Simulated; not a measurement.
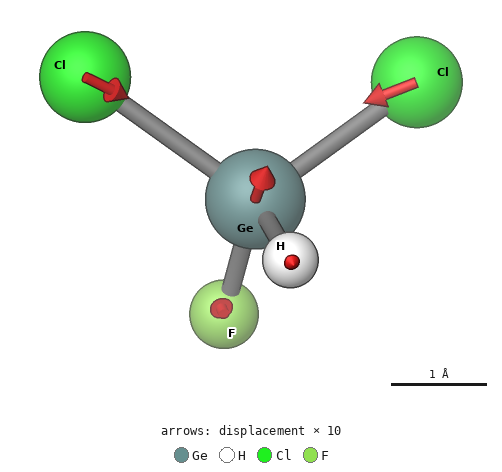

This is a relaxation of GeHCl2F. The starting structure is drawn; red arrows show the displacements, magnified 10 times. The two geometries are superimposed by the best rigid fit.

Style: ball-and-stick. Shown at a tilt.

The run prepares the start of a later molecular dynamics calculation, from a guessed geometry.

The calculation used an electronic-structure code, RKS PBE/def2-SVP. (no spin polarisation; force threshold 0.02 eV/Å; at most 40 steps)

What did the optimiser do to the structure, and how much energy did it gain?

The largest move after the best rigid fit is that of a Cl atom, 0.061 Å. By element the largest moves are Cl 0.061 Å, Ge 0.058 Å, F 0.032 Å, H 0.016 Å. Near-neighbour distances that change, for instance: Cl–Ge 2.220 → 2.150 Å, F–Ge 1.679 → 1.745 Å, Ge–H 1.550 → 1.539 Å. Among the angles between lasting bonds that change: H–Ge–Cl 109.5° → 111.9°, Cl–Ge–F 109.5° → 107.1°. The energy falls by 3.39 kcal/mol in 3 geometry steps. The largest force component goes from 2.6 to 0.0069 eV/Å.

Time and hardware: the PBE/def2-SVP relaxation behind this (5 atoms in its input) took 5.9 s (wall time) on 2 threads of Arm Neoverse V1, with a peak memory of 0.13 GiB. The host was shared with other jobs. The program was a development build.
